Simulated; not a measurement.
Single-point calculation, with input and output: CaBr$_{3}$

CaBr$_{3}$ (P6₃/mcm, 8 atoms in the cell), computed with DFT PBE, scalar-relativistic, plane waves, PAW, no spin polarisation.

The structure was made by swapping elements on the sites of another compound; it need not be a known phase. It belongs to a series of runs on one base structure; here: RuBr3 type (P6_3/mcm, No. 193). Figures and captions count atoms from 1; the log counts them from 0 in places.

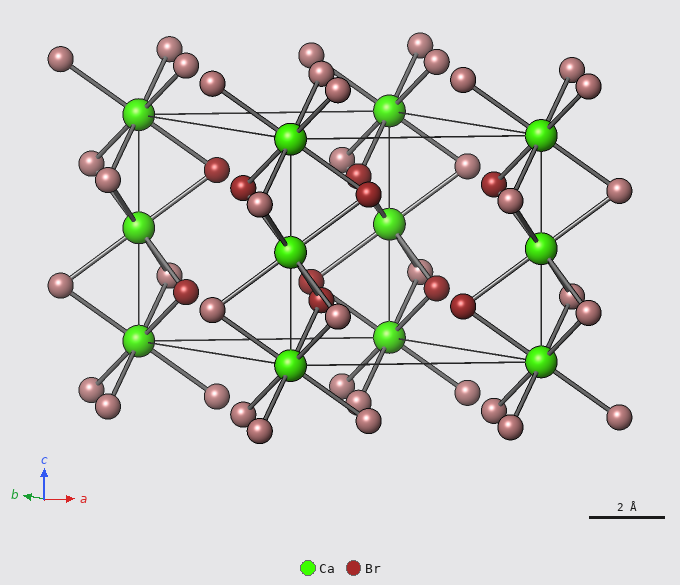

The structure (ball-and-stick view of the cell of the calculation, seen at an oblique angle; neighbours outside the cell are drawn fainter). Near neighbours in the crystal (not all of them lie inside the picture): Ca has 6 Br at 2.62 Å; Br has 2 Ca at 2.62 Å.

Key numbers:

```tsv
quantity	value
outcome	converged
space group (tolerance 0.01 Å)	P6₃/mcm (193)
electrons treated	62
free energy	−20340.4056 eV
Fermi energy	2.043 eV
gap on the k-point mesh	none (metallic)
pressure	10.21 GPa
largest force (length of the vector)	2.013 eV/Å
hardware	1 thread of AMD EPYC (Zen 5), 24 GiB of memory available, shared host
wall time	1.6 s
peak memory	0.5 GiB
```

Remarks:

The cell is under a pressure of 10.2 GPa at this level, so it is not at its equilibrium volume.

Input:
```yaml
crystal:
  lattice:
    - [6.8034200962, 0.0, 0.0]
    - [-3.4017100482, 5.8919346359, 0.0]
    - [0.0, 0.0, 6.1461913673]
  atoms:
    - { symbol: Ca, position: [0.0, 0.0, 0.0] }
    - { symbol: Ca, position: [0.0, 0.0, 0.5] }
    - { symbol: Br, position: [0.3115, 0.3115, 0.25] }
    - { symbol: Br, position: [0.0, 0.3115, 0.75] }
    - { symbol: Br, position: [0.6885, 0.0, 0.25] }
    - { symbol: Br, position: [0.6885, 0.6885, 0.75] }
    - { symbol: Br, position: [0.0, 0.6885, 0.25] }
    - { symbol: Br, position: [0.3115, 0.0, 0.75] }
basis:
  ecutwfc: 420
kpoints:
  mp_grid: { grid: [3, 3, 4] }
hamiltonian:
  xc: pbe
scf:
  occupations: { method: gaussian, width: 0.1 }
  lower_state_search: "off"
output:
  forces: true
  stress: true
  eigenvalues: true
```

Launch command:
```bash
dft run input.yaml --threads 1 --pin off --max-ram 2560MiB --backend cpu --events-out ev --progress --plain --runs-dir out
```

Output:
```
Engine: dft, x86_64-unknown-linux-gnu
Pseudopotentials: kind: paw
Pseudopotential: Ca, paw, valence charge 10, recommended cutoff 420 eV (normal), Ca.paw
Pseudopotential: Br, paw, valence charge 7, recommended cutoff 420 eV (normal), Br.paw
Functional definition: PBE
  parameter kappa = 0.804
  parameter beta = 0.06672455060314922
  exchange = pbe_x(kappa = kappa, mu = beta*pi^2/3)
  correlation = pbe_c(beta = beta)
Crystal: 8 atoms, lattice volume = 246.372 Å³
Basis set: ecut = 420 eV, 4833 PW (Γ), exchange–correlation on 96×96×90 points (8 copies of the dense FFT grid, shifted against one another)
Bands: 39, of which v1, the nominal top of the filled ones, is band 31 counted from 1 (30 counted from 0)
Symmetry: 24 space group operations
Space group: P63/mcm (ITA 193), of the structure as read, at distance tolerance 6.3e-5 Å
k-points: 9 of 36
Non-local potential: Ca, projectors of the file, l = 0: 3, l = 1: 2, l = 2: 2
Non-local potential: Br, projectors of the file, l = 0: 2, l = 1: 2, l = 2: 2
PAW form: soft (Blöchl's): semilocal exchange-correlation on the pseudo side does not see the compensation charge
PAW one-centre angular grid: Ca, 110 points (default); XC on 64 Gauss nodes
PAW one-centre angular grid: Br, 110 points (default); XC on 64 Gauss nodes
Initial density: superposition of atomic densities (neutral atoms: chi_scale 0, normalization atom), corrected by the library's trained network
Initial wavefunctions: pseudopotential atomic-orbital guess
Functional: x = pbe(κ = 0.804, μ = 0.2195149727645171), c = pbe(β = 0.06672455060314922)
SCF iter   1: F=—  HF=-20340.406670 eV  |F-HF|=—  |Δ(HF+E_count)|=         —  Δρ=2.02e-3  dr2=8.95e-3  ethr=1.77e-3  ⟨swp⟩=12.0  Hψ=2119  notcnv=0  defer=4
preconditioner: auto → LDOS  [metal: Δε(μ)=0.010 eV  Ē_g=9.882 eV  σ=0.100 eV  W_gap=0.06  n_scr=46 (ndim 8)  ℏωp=16.0 eV  f_vac=0.048  D(μ)=11.90/eV (n_scr^D=106)  β→1.0]
SCF iter   2: F=—  HF=-20340.406041 eV  |F-HF|=—  |Δ(HF+E_count)|=   6.30e-4  Δρ=9.20e-4  dr2=1.48e-3  ethr=1.44e-5  ⟨swp⟩=2.2  Hψ=759  notcnv=0  defer=12
SCF iter   3: F=—  HF=-20340.405705 eV  |F-HF|=—  |Δ(HF+E_count)|=   3.36e-4  Δρ=1.38e-4  dr2=4.92e-5  ethr=2.39e-6  ⟨swp⟩=2.0  Hψ=563  notcnv=0  defer=12
SCF iter   4: F=—  HF=-20340.405608 eV  |F-HF|=—  |Δ(HF+E_count)|=   9.72e-5  Δρ=3.01e-5  dr2=1.88e-6  ethr=7.93e-8  ⟨swp⟩=2.2  Hψ=611  notcnv=0  defer=12
SCF iter   5: F=—  HF=-20340.405608 eV  |F-HF|=—  |Δ(HF+E_count)|=   4.76e-7  Δρ=7.96e-6  dr2=2.94e-7  ethr=3.03e-9  ⟨swp⟩=2.0  Hψ=617  notcnv=0  defer=12
SCF iter   6: F=-20340.405608 eV  HF=-20340.405608 eV  |F-HF|=9.35e-10  |Δ(HF+E_count)|=   1.15e-8  Δρ=2.41e-6  dr2=1.92e-8  ethr=1.61e-10  ⟨swp⟩=13.1  Hψ=1864  notcnv=0
SCF 1 converged in 6 iterations: F = -20340.405608 eV  dr2 = 1.92e-8
  greatest PAW one-centre occupation: 0.996 electrons in one spin orbital (limit 2), on the Ca atom at site 1 (counted from 0), in its partial waves of l = 0
```

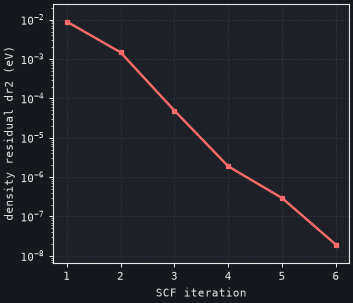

Convergence of the self-consistent field: density residual dr2 against the SCF iteration. The residual falls at every step.

```
SCF converged after 6 iterations
Free energy (F): -20340.405608 eV
Harris-Foulkes:  -20340.405608 eV  (|F-HF|=9.35e-10)
Internal energy: -20340.344012 eV  (E = F + TS)
E sigma→0 (E₀):  -20340.374810 eV
Entropy (-TS):   -0.061596 eV (-7.699 meV/atom)
Fermi energy:    2.042970 eV
--- Per-component energies (eV) ---
  E_band       = -448.025306
  E_kinetic    = 1376.287820
  E_local      = -3827.298827  (includes V_loc(G=0)·N_el)
  E_nonlocal   = 552.891381
  E_hartree    = 1310.187672
  E_xc         = -1866.158156
  E_vxc        = -969.910999  (∫ρ·V_xc dr)
  E_paw        = -15198.177513  (= ΣΔE_a)
  E_vpaw       = -200.369434  (= ΣTr[D̂ρ^β])
  E_aug_tail   = -0.000012  (compensation charges beyond the density's cutoff)
  E_ewald      = -2688.076377
  E_smearing   = -0.061596  (= −TS)
  E_closure    = -0.000000  (closes the sum)
  Σ components = -20340.405608   (vs F -20340.405608, Δ=0.00e0)
--- Forces (eV/Å), atoms counted from 1 ---
  atom   1  Ca    -0.00000000     0.00000000     0.00000000
  atom   2  Ca    -0.00000000    -0.00000000     0.00000000
  atom   3  Br     1.00669132     1.74364052     0.00000000
  atom   4  Br    -1.00669132     1.74364052     0.00000000
  atom   5  Br    -2.01338264    -0.00000000     0.00000000
  atom   6  Br    -1.00669132    -1.74364052     0.00000000
  atom   7  Br     1.00669132    -1.74364052     0.00000000
  atom   8  Br     2.01338264     0.00000000     0.00000000
  max |Σ_I F_I| component: 4.44e-16 eV/Å
--- Stress (GPa, compression-positive) ---
        8.377526       0.000000       0.000000
        0.000000       8.377526       0.000000
        0.000000       0.000000      13.878393
  P = ⅓ Tr σ = 10.2111 GPa (102.111 kbar)
--- Band table (eV; the first three rows and the last of 9) ---
  k-point 0: bands = ["-35.7053", "-35.6014", "-17.5227", "-17.0124", "-17.0124", "-16.7574", "-16.7574", "-16.5640", "-11.4980", "-10.9653", "-10.9653", "-10.6922", "-10.6897", "-10.6897", "-0.6294", "-0.5552", "-0.0996", "-0.0996", "0.7046", "0.7600", "0.7600", "0.9196", "0.9196", "0.9300", "1.0261", "1.0261", "1.3665", "1.3665", "1.6918", "2.1484", "2.1484", "2.3246", "6.6338", "8.3380", "8.4609", "8.4609", "9.1183", "9.1183", "9.7021"]
  k-point 1: bands = ["-35.6903", "-35.6168", "-17.3943", "-16.9766", "-16.9766", "-16.7964", "-16.7964", "-16.7187", "-11.3783", "-10.9227", "-10.9227", "-10.8116", "-10.7278", "-10.7278", "-0.3533", "-0.2977", "-0.0668", "-0.0668", "0.3498", "0.3498", "0.7075", "0.8274", "0.9281", "0.9281", "1.1805", "1.1805", "1.5199", "1.6959", "1.6959", "1.7382", "2.1238", "2.1238", "7.0821", "8.4640", "8.4640", "8.8035", "8.8035", "8.9854", "9.1783"]
  k-point 2: bands = ["-35.6538", "-35.6538", "-17.0694", "-17.0694", "-16.8882", "-16.8882", "-16.8882", "-16.8882", "-11.0949", "-11.0949", "-10.8230", "-10.8230", "-10.8230", "-10.8230", "0.0467", "0.0467", "0.0467", "0.0467", "0.1189", "0.1189", "0.6620", "0.6620", "1.0615", "1.0615", "1.0615", "1.0615", "1.1499", "1.1499", "2.0451", "2.0451", "2.0451", "2.0451", "8.1421", "8.1421", "8.5005", "8.5005", "8.5005", "8.5005", "10.1735"]
  k-point 8: bands = ["-35.6538", "-35.6538", "-17.0688", "-17.0688", "-16.8892", "-16.8892", "-16.8892", "-16.8892", "-10.9687", "-10.9687", "-10.8866", "-10.8866", "-10.8866", "-10.8866", "-0.1378", "-0.1378", "-0.0235", "-0.0235", "-0.0235", "-0.0235", "0.9481", "0.9481", "0.9481", "0.9481", "1.1971", "1.1971", "1.8195", "1.8195", "1.8195", "1.8195", "1.8704", "1.8704", "8.2597", "8.2597", "8.3353", "8.3353", "8.3353", "8.3353", "9.7065"]
```

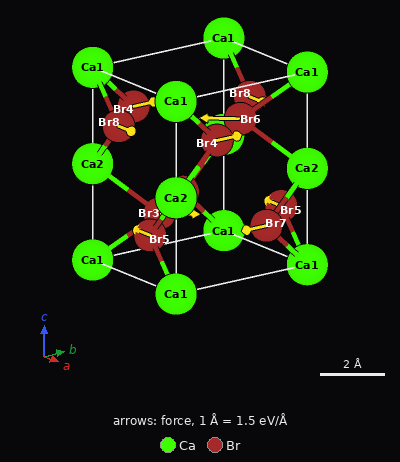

Forces on the atoms as yellow arrows (ball-and-stick view of the cell of the calculation, seen slightly off an axis; atoms are numbered from 1 in the order of the input). The largest act on all 6 Br atoms (2.01 eV/Å). The geometry is not a stationary point of this energy.

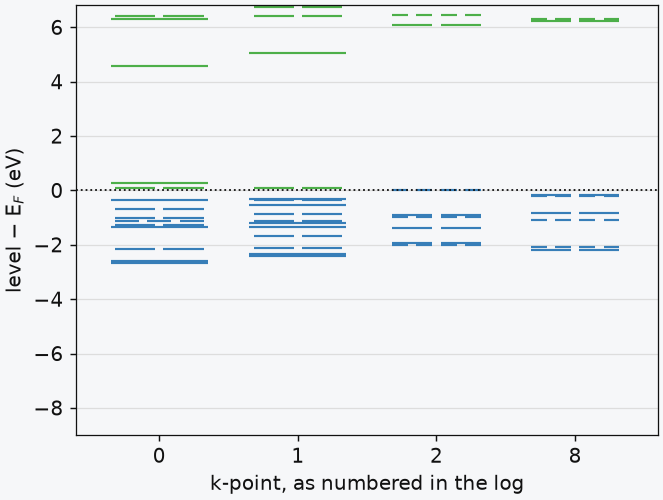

Kohn–Sham levels near the Fermi level (dotted) at the few k-points that the log prints; levels within 0.02 eV of each other stand side by side. The system is metallic on the full mesh.
